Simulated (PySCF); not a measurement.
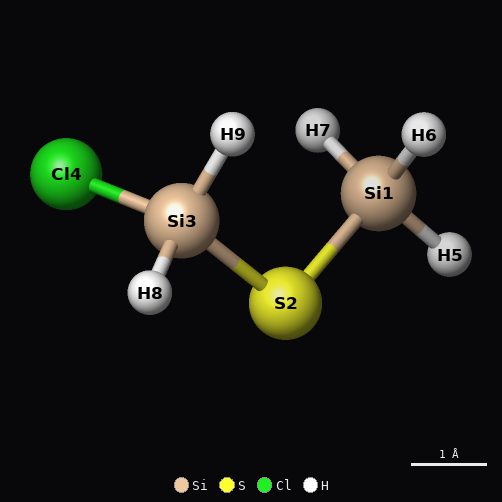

Geometry: an image of a reaction path computed with GFN2-xTB, not a minimum.

List the bonds and their lengths.

```json
{"bond": "Si1–S2", "length (Å)": "2.153", "order": "single"}
{"bond": "Si1–H5", "length (Å)": "1.452", "order": "single"}
{"bond": "Si1–H6", "length (Å)": "1.459", "order": "single"}
{"bond": "Si1–H7", "length (Å)": "1.458", "order": "single"}
{"bond": "S2–Si3", "length (Å)": "2.145", "order": "single"}
{"bond": "Si3–Cl4", "length (Å)": "2.008", "order": "single"}
{"bond": "Si3–H8", "length (Å)": "1.450", "order": "single"}
{"bond": "Si3–H9", "length (Å)": "1.455", "order": "single"}
```

Timing: the PBE0/pcSseg-1 NMR shielding run behind this (9 atoms in its input) took 11 s on one thread of Arm Neoverse N1, with a peak memory of 0.62 GiB. The host was shared, so the time is rough.
